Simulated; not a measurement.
# F6S, F5S, F4S and more: relaxing the atoms and batch of species

The task, for F6S, F5S, F4S and more: 11 runs in a chain (relaxing the atoms and batch of species).

Computed with an electronic-structure code (DFT PBE0, Gaussian basis def2-TZVPP, and further levels as typed in the inputs, unless a step's input says otherwise).

### 1 The structure to begin with

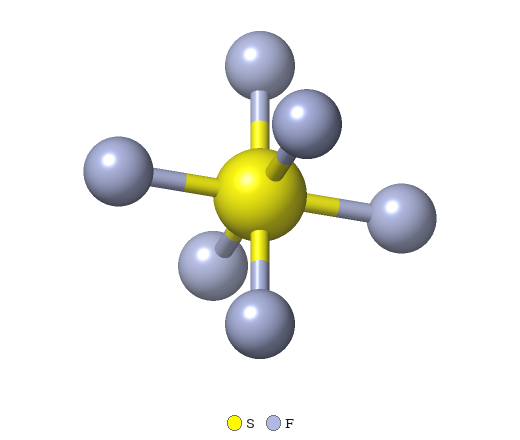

Start, viewed from a chosen angle; sulfur yellow, fluorine light blue.

As a file:

```xyz
7

S     0.0000    0.0000    0.0000
F     1.5700    0.0000    0.0000
F    -1.5700    0.0000    0.0000
F     0.0000    1.5700    0.0000
F     0.0000   -1.5700    0.0000
F     0.0000    0.0000    1.5700
F     0.0000    0.0000   -1.5700
```

### 2 Relaxing the atoms: F6S

Input file input.yaml:

```yaml
relax:
  f_tol: 0.001
  max_steps: 200
crystal:
  periodic: [false, false, false]
  atoms:
    - { symbol: S, position_ang: [0.0, 0.0, 0.0] }
    - { symbol: F, position_ang: [1.57, 0.0, 0.0] }
    - { symbol: F, position_ang: [-1.57, 0.0, 0.0] }
    - { symbol: F, position_ang: [0.0, 1.57, 0.0] }
    - { symbol: F, position_ang: [0.0, -1.57, 0.0] }
    - { symbol: F, position_ang: [0.0, 0.0, 1.57] }
    - { symbol: F, position_ang: [0.0, 0.0, -1.57] }
basis:
  gaussian: { orbitals: def2-TZVPP }
hamiltonian:
  xc: pbe0
```

The run is started by

```sh
dft run input.yaml --threads 4 --pin off --max-ram 14336MiB --backend cpu --events-out ev --progress --plain --runs-dir out
```

Log, shortened:

```text
Warning: RAYON_NUM_THREADS=4 ignored (pool sized by the plan → 4); use --threads N
[...]
Functional definition: PBE0
[...]
1251 factors; their error is unknown
[...]
mean field -27123.83538154 eV, -996.7825650757 hartree, gradient 5.2e-6 eV, S^2 0.000000; 0 other end points of the search recorded, 0 dependent functions left out
[...]
reference -27123.83539467 eV, -996.7825655580 hartree; 35, 35 occupied and 193, 193 virtual orbitals, 1251 factors
relax step   1: F+E_penalty+E_count = -27123.83538154 eV  Δ(F+E_penalty+E_count) = +0.000e0 eV  max|allowed force component| = 1.952e-1 eV/Å  Δτ_max = 0.0000 Å  (28 SCF iters, accepted)
[...]
Total energy: -27123.83815410 eV, -996.7826669655 hartree
Atom 0 at    -0.000000    -0.000000    -0.000000 Å, force    -0.000000    -0.000000     0.000000 eV/Å
Atom 1 at     1.565335    -0.000000    -0.000000 Å, force    -0.000963    -0.000000    -0.000000 eV/Å
Atom 2 at    -1.565335    -0.000000    -0.000000 Å, force     0.000963    -0.000000     0.000000 eV/Å
Atom 3 at    -0.000000     1.565335     0.000000 Å, force     0.000000    -0.000963    -0.000000 eV/Å
Atom 4 at     0.000000    -1.565335     0.000000 Å, force     0.000000     0.000963    -0.000000 eV/Å
Atom 5 at     0.000000     0.000000     1.565335 Å, force    -0.000000     0.000000    -0.000963 eV/Å
Atom 6 at     0.000000     0.000000    -1.565335 Å, force     0.000000     0.000000     0.000963 eV/Å
Dipole moment:    -0.000000    -0.000000     0.000000 e Å
```

Wall time 12 s (4 threads of Intel Xeon Platinum 8488C (Sapphire Rapids), shared host); peak memory 0.67 GiB.

Relaxation path:

```csv
step,E - E(step 1) (eV),largest force component (eV/Å)
1,0.0000,0.1952
2,-0.0017,0.1203
3,-0.0028,0.0014
4,-0.0028,0.0010
```

Step 1 is the start.

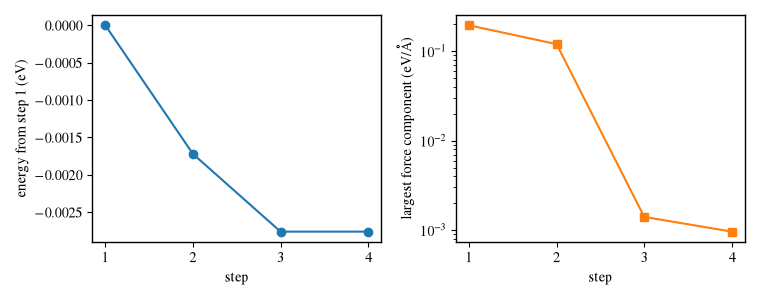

Energy and largest force along the relaxation.

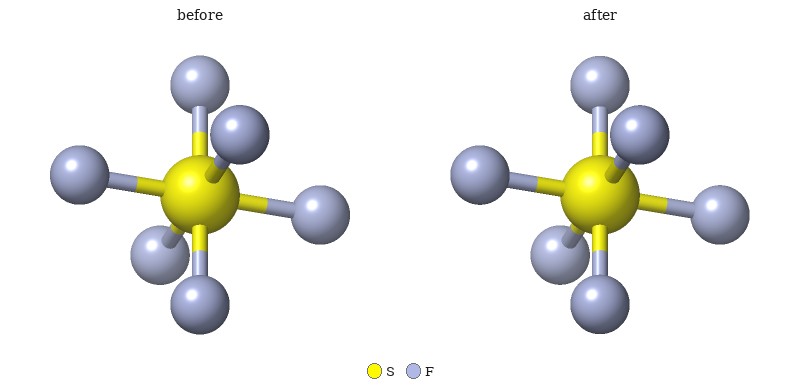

Before and after, at one scale. The change is too small to see at this scale.

Before: Bond lengths: S1–F2 1.570 Å, S1–F3 1.570 Å, S1–F4 1.570 Å, S1–F5 1.570 Å, S1–F6 1.570 Å, S1–F7 1.570 Å. Angles (14 of 15 angles, heavy atoms first): F2–S1–F3 180.0°, F2–S1–F4 90.0°, F2–S1–F5 90.0°, F2–S1–F6 90.0°, F2–S1–F7 90.0°, F3–S1–F4 90.0°, F3–S1–F5 90.0°, F3–S1–F6 90.0°, F3–S1–F7 90.0°, F4–S1–F5 180.0°, F4–S1–F6 90.0°, F4–S1–F7 90.0°, F5–S1–F6 90.0°, F5–S1–F7 90.0°.

After: Bond lengths: S1–F2 1.565 Å, S1–F3 1.565 Å, S1–F4 1.565 Å, S1–F5 1.565 Å, S1–F6 1.565 Å, S1–F7 1.565 Å. Angles (14 of 15 angles, heavy atoms first): F2–S1–F3 180.0°, F2–S1–F4 90.0°, F2–S1–F5 90.0°, F2–S1–F6 90.0°, F2–S1–F7 90.0°, F3–S1–F4 90.0°, F3–S1–F5 90.0°, F3–S1–F6 90.0°, F3–S1–F7 90.0°, F4–S1–F5 180.0°, F4–S1–F6 90.0°, F4–S1–F7 90.0°, F5–S1–F6 90.0°, F5–S1–F7 90.0°.

### 3 Relaxing the atoms: F5S, unrestricted PBE0, Gaussian basis def2-TZVPP

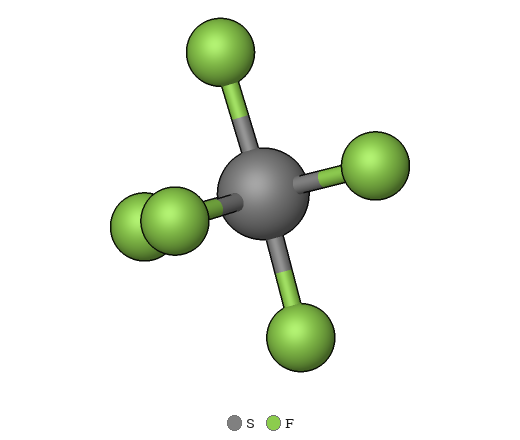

The structure of this step (sulfur grey, fluorine green).

Input file input.yaml:

```yaml
relax:
  f_tol: 0.001
  max_steps: 200
crystal:
  periodic: [false, false, false]
  atoms:
    - { symbol: S, position_ang: [0.03577, 0.00873, 0.00193] }
    - { symbol: F, position_ang: [1.56273, -0.00555, -0.0071] }
    - { symbol: F, position_ang: [-1.60165, -0.01254, -0.00088] }
    - { symbol: F, position_ang: [-0.00954, 1.57372, 0.01769] }
    - { symbol: F, position_ang: [0.01763, -1.56581, 0.001] }
    - { symbol: F, position_ang: [-0.00809, -0.01091, 1.56907] }
magnetization:
  spin_polarized: true
  initial_magnetization: 1
basis:
  gaussian: { orbitals: def2-TZVPP }
hamiltonian:
  xc: pbe0
```

The run is started by

```sh
dft run input.yaml --threads 4 --pin off --max-ram 14336MiB --backend cpu --events-out ev --progress --plain --runs-dir out
```

Log, shortened:

```text
Warning: RAYON_NUM_THREADS=4 ignored (pool sized by the plan → 4); use --threads N
[...]
[... 1 set-up line as earlier in the session ...]
[...]
1095 factors; their error is unknown
[...]
mean field -24406.96922843 eV, -896.9395755070 hartree, gradient 3.4e-5 eV, S^2 0.753199; 0 other end points of the search recorded, 0 dependent functions left out
[...]
reference -24406.96924247 eV, -896.9395760228 hartree; 31, 30 occupied and 166, 167 virtual orbitals, 1095 factors
[...]
Atom 1 at     1.601641     0.008180    -0.009378 Å, force    -0.000016    -0.000022     0.000086 eV/Å
Atom 2 at    -1.602790    -0.009234    -0.008910 Å, force     0.000036    -0.000015     0.000058 eV/Å
Atom 3 at    -0.009278     1.601660    -0.000142 Å, force    -0.000002    -0.000013     0.000054 eV/Å
Atom 4 at     0.008133    -1.602719    -0.018127 Å, force     0.000004    -0.000006     0.000018 eV/Å
Atom 5 at    -0.000294    -0.009457     1.581039 Å, force     0.000029     0.000037    -0.000016 eV/Å
Dipole moment:    -0.000003     0.000318    -0.056723 e Å
```

It took 18 s on 4 threads of Intel Xeon Platinum 8488C (Sapphire Rapids), shared host; peak memory 0.66 GiB.

The steps of the relaxation:

```
step  energy from step 1 (eV)  largest force component (eV/Å)
   1                   0.0000                          3.1386
   2                  -0.0778                          2.2972
   3                  -0.1633                          0.0545
   4                  -0.1634                          0.0220
   5                  -0.1634                          0.0128
   6                  -0.1634                          0.0002
```

Step 1 is the start.

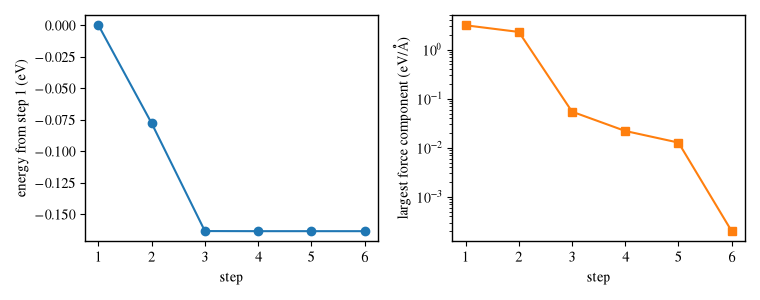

Energy and largest force along the relaxation.

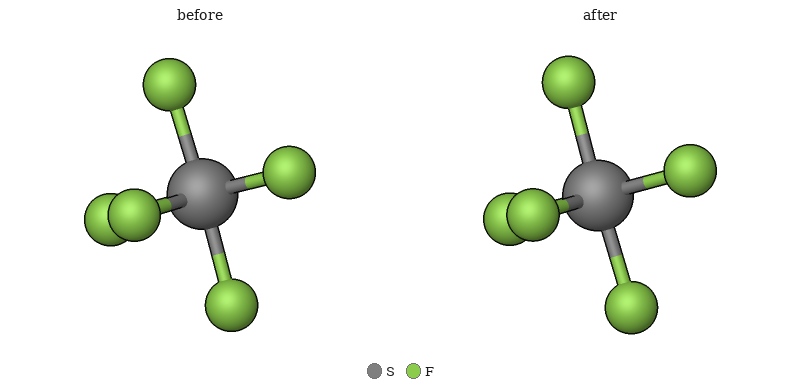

The structure before (left) and after (right) the relaxation, drawn at the same scale.

Before: Bond lengths: S1–F2 1.527 Å, S1–F3 1.638 Å, S1–F4 1.566 Å, S1–F5 1.575 Å, S1–F6 1.568 Å. Angles: F2–S1–F3 178.6°, F2–S1–F4 92.2°, F2–S1–F5 90.1°, F2–S1–F6 91.9°, F3–S1–F4 89.1°, F3–S1–F5 88.6°, F3–S1–F6 88.5°, F4–S1–F5 177.6°, F4–S1–F6 90.1°, F5–S1–F6 89.3°.

After: Bond lengths: S1–F2 1.603 Å, S1–F3 1.603 Å, S1–F4 1.603 Å, S1–F5 1.603 Å, S1–F6 1.544 Å. Angles: F2–S1–F3 176.7°, F2–S1–F4 90.0°, F2–S1–F5 90.0°, F2–S1–F6 91.7°, F3–S1–F4 90.0°, F3–S1–F5 90.0°, F3–S1–F6 91.7°, F4–S1–F5 176.7°, F4–S1–F6 91.7°, F5–S1–F6 91.7°.

### 4 Relaxing the atoms: F4S, PBE0, Gaussian basis def2-TZVPP

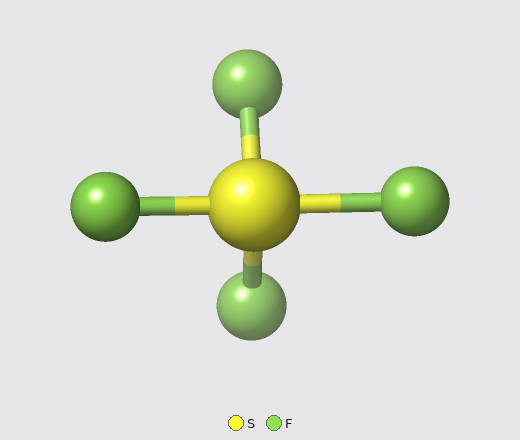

The structure of this step (sulfur yellow, fluorine green).

Input file input.yaml:

```yaml
relax:
  f_tol: 0.001
  max_steps: 200
crystal:
  periodic: [false, false, false]
  atoms:
    - { symbol: S, position_ang: [0.03577, 0.00873, 0.00193] }
    - { symbol: F, position_ang: [1.61273, -0.00555, 0.0929] }
    - { symbol: F, position_ang: [-1.65165, -0.01254, 0.09912] }
    - { symbol: F, position_ang: [-0.00954, 1.17372, -0.95231] }
    - { symbol: F, position_ang: [0.01763, -1.16581, -0.969] }
basis:
  gaussian: { orbitals: def2-TZVPP }
hamiltonian:
  xc: pbe0
```

The run is started by

```sh
dft run input.yaml --threads 4 --pin off --max-ram 14336MiB --backend cpu --events-out ev --progress --plain --runs-dir out
```

Log:

```text
Warning: RAYON_NUM_THREADS=4 ignored (pool sized by the plan → 4); use --threads N
The last accepted step is kept in <dir> (removed where the run ends without a failure and the disk answers)
Engine: dft, x86_64-unknown-linux-gnu
[... 1 set-up line as earlier in the session ...]
  parameter a = 0.25
  parameter kappa = 0.804
  parameter beta = 0.06672455060314922
  exchange = (1 - a)*pbe_x(kappa = kappa, mu = beta*pi^2/3) + a*exact_x
  correlation = pbe_c(beta = beta)
939 factors; their error is unknown
mean field evaluation 1: about -21687.6538 eV, gradient 6.0e1 eV
mean field evaluation 2: about -21677.9386 eV, gradient 1.0e2 eV
mean field evaluation 4: about -21692.4332 eV, gradient 4.6e0 eV
mean field evaluation 8: about -21692.5167 eV, gradient 2.0e-1 eV
mean field evaluation 16: about -21692.5167 eV, gradient 6.9e-5 eV
mean field -21692.51672294 eV, -797.1852858523 hartree, gradient 6.9e-5 eV, S^2 0.000000; 0 other end points of the search recorded, 0 dependent functions left out
the calculation of the forces begins
reference -21692.51673600 eV, -797.1852863320 hartree; 26, 26 occupied and 140, 140 virtual orbitals, 939 factors
relax step   1: F+E_penalty+E_count = -21692.51672294 eV  Δ(F+E_penalty+E_count) = +0.000e0 eV  max|allowed force component| = 4.615e0 eV/Å  Δτ_max = 0.0000 Å  (26 SCF iters, accepted)
these checks for a lower state are left out or cut short: starts, cluster_reference, orbital_swaps, neighbouring_geometries, increment
939 factors; their error is unknown
mean field -21692.74063439 eV, -797.1935144461 hartree, gradient 2.6e-5 eV, S^2 0.000000; 0 other end points of the search recorded, 0 dependent functions left out
the calculation of the forces begins
reference -21692.74064767 eV, -797.1935149340 hartree; 26, 26 occupied and 140, 140 virtual orbitals, 939 factors
relax step   2: F+E_penalty+E_count = -21692.74063439 eV  Δ(F+E_penalty+E_count) = -2.239e-1 eV  max|allowed force component| = 2.539e0 eV/Å  Δτ_max = 0.0418 Å  (29 SCF iters, accepted)
these checks for a lower state are left out or cut short: starts, cluster_reference, orbital_swaps, neighbouring_geometries, increment
939 factors; their error is unknown
mean field -21692.86877260 eV, -797.1982234383 hartree, gradient 1.1e-5 eV, S^2 0.000000; 0 other end points of the search recorded, 0 dependent functions left out
the calculation of the forces begins
reference -21692.86878600 eV, -797.1982239309 hartree; 26, 26 occupied and 140, 140 virtual orbitals, 939 factors
relax step   3: F+E_penalty+E_count = -21692.86877260 eV  Δ(F+E_penalty+E_count) = -1.281e-1 eV  max|allowed force component| = 4.655e-1 eV/Å  Δτ_max = 0.0630 Å  (30 SCF iters, accepted)
these checks for a lower state are left out or cut short: starts, cluster_reference, orbital_swaps, neighbouring_geometries, increment
939 factors; their error is unknown
mean field evaluation 32: about -21692.8219 eV, gradient 3.8e-2 eV
mean field -21692.87850588 eV, -797.1985811300 hartree, gradient 1.6e-5 eV, S^2 0.000000; 0 other end points of the search recorded, 0 dependent functions left out
the calculation of the forces begins
reference -21692.87851933 eV, -797.1985816241 hartree; 26, 26 occupied and 140, 140 virtual orbitals, 939 factors
relax step   4: F+E_penalty+E_count = -21692.87850588 eV  Δ(F+E_penalty+E_count) = -9.733e-3 eV  max|allowed force component| = 3.121e-1 eV/Å  Δτ_max = 0.0381 Å  (28 SCF iters, accepted)
these checks for a lower state are left out or cut short: starts, cluster_reference, orbital_swaps, neighbouring_geometries, increment
939 factors; their error is unknown
mean field -21692.88031686 eV, -797.1986476824 hartree, gradient 1.2e-5 eV, S^2 0.000000; 0 other end points of the search recorded, 0 dependent functions left out
the calculation of the forces begins
reference -21692.88033030 eV, -797.1986481762 hartree; 26, 26 occupied and 140, 140 virtual orbitals, 939 factors
relax step   5: F+E_penalty+E_count = -21692.88031686 eV  Δ(F+E_penalty+E_count) = -1.811e-3 eV  max|allowed force component| = 2.980e-2 eV/Å  Δτ_max = 0.0069 Å  (30 SCF iters, accepted)
these checks for a lower state are left out or cut short: starts, cluster_reference, orbital_swaps, neighbouring_geometries, increment
939 factors; their error is unknown
mean field -21692.88036659 eV, -797.1986495099 hartree, gradient 1.4e-5 eV, S^2 0.000000; 0 other end points of the search recorded, 0 dependent functions left out
the calculation of the forces begins
reference -21692.88038003 eV, -797.1986500036 hartree; 26, 26 occupied and 140, 140 virtual orbitals, 939 factors
relax step   6: F+E_penalty+E_count = -21692.88036659 eV  Δ(F+E_penalty+E_count) = -4.973e-5 eV  max|allowed force component| = 1.524e-2 eV/Å  Δτ_max = 0.0011 Å  (24 SCF iters, accepted)
these checks for a lower state are left out or cut short: starts, cluster_reference, orbital_swaps, neighbouring_geometries, increment
939 factors; their error is unknown
mean field -21692.88037780 eV, -797.1986499219 hartree, gradient 2.5e-5 eV, S^2 0.000000; 0 other end points of the search recorded, 0 dependent functions left out
the calculation of the forces begins
reference -21692.88039124 eV, -797.1986504156 hartree; 26, 26 occupied and 140, 140 virtual orbitals, 939 factors
relax step   7: F+E_penalty+E_count = -21692.88037780 eV  Δ(F+E_penalty+E_count) = -1.121e-5 eV  max|allowed force component| = 1.546e-3 eV/Å  Δτ_max = 0.0007 Å  (22 SCF iters, accepted)
these checks for a lower state are left out or cut short: starts, cluster_reference, orbital_swaps, neighbouring_geometries, increment
939 factors; their error is unknown
mean field -21692.88037796 eV, -797.1986499277 hartree, gradient 2.1e-5 eV, S^2 0.000000; 0 other end points of the search recorded, 0 dependent functions left out
the calculation of the forces begins
reference -21692.88039140 eV, -797.1986504214 hartree; 26, 26 occupied and 140, 140 virtual orbitals, 939 factors
relax step   8: F+E_penalty+E_count = -21692.88037796 eV  Δ(F+E_penalty+E_count) = -1.578e-7 eV  max|allowed force component| = 3.269e-4 eV/Å  Δτ_max = 0.0001 Å  (18 SCF iters, accepted)
939 factors; their error is unknown
mean field evaluation 64: about -21677.1632 eV, gradient 1.1e2 eV
mean field -21692.88037796 eV, -797.1986499277 hartree, gradient 2.4e-5 eV, S^2 0.000000; 1 other end points of the search recorded, 0 dependent functions left out
the calculation of the forces begins
reference -21692.88039140 eV, -797.1986504214 hartree; 26, 26 occupied and 140, 140 virtual orbitals, 939 factors
Total energy: -21692.88039140 eV, -797.1986504214 hartree
Atom 0 at     0.001751    -0.002823     0.091024 Å, force     0.000004    -0.000153    -0.000327 eV/Å
Atom 1 at     1.647136     0.006481    -0.018739 Å, force    -0.000177    -0.000022    -0.000005 eV/Å
Atom 2 at    -1.643997    -0.010875    -0.013104 Å, force    -0.000111    -0.000061     0.000146 eV/Å
Atom 3 at    -0.006300     1.204152    -0.886287 Å, force     0.000168     0.000076     0.000000 eV/Å
Atom 4 at     0.006350    -1.198385    -0.900253 Å, force     0.000116     0.000160     0.000186 eV/Å
Dipole moment:     0.000215    -0.000735     0.127341 e Å
```

It took 9.2 s on 4 threads of Intel Xeon Platinum 8488C (Sapphire Rapids), shared host; peak memory 0.36 GiB.

Step by step:

| step | E - E(step 1) (eV) | largest force component (eV/Å) |
| --- | --- | --- |
| 1 | 0.0000 | 4.6147 |
| 2 | -0.2239 | 2.5386 |
| 3 | -0.3520 | 0.4655 |
| 4 | -0.3618 | 0.3121 |
| 5 | -0.3636 | 0.0298 |
| 6 | -0.3636 | 0.0152 |
| 7 | -0.3637 | 0.0015 |
| 8 | -0.3637 | 0.0003 |

Step 1 is the start.

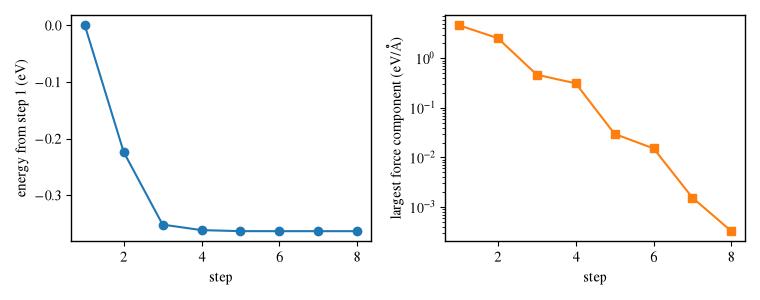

Energy and largest force along the relaxation.

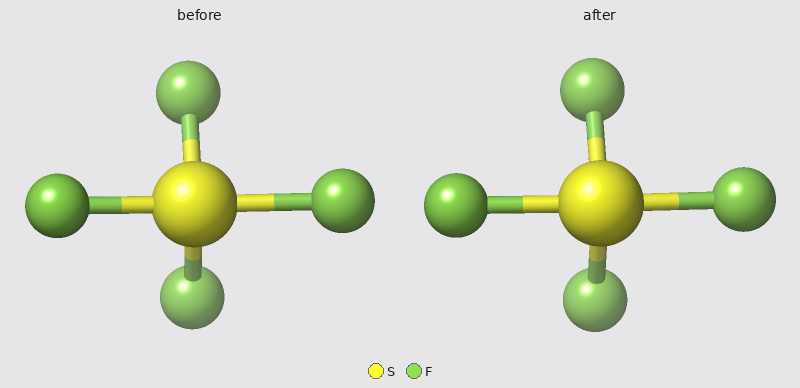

The structure before (left) and after (right) the relaxation, drawn at the same scale.

Before: Bond lengths: S1–F2 1.580 Å, S1–F3 1.690 Å, S1–F4 1.507 Å, S1–F5 1.524 Å. Angles: F2–S1–F3 173.3°, F2–S1–F4 94.2°, F2–S1–F5 92.4°, F3–S1–F4 90.9°, F3–S1–F5 90.9°, F4–S1–F5 101.1°.

After: Bond lengths: S1–F2 1.649 Å, S1–F3 1.649 Å, S1–F4 1.553 Å, S1–F5 1.553 Å. Angles: F2–S1–F3 172.6°, F2–S1–F4 87.6°, F2–S1–F5 87.6°, F3–S1–F4 87.6°, F3–S1–F5 87.6°, F4–S1–F5 101.3°.

(Part 1 of 3 ends here.)
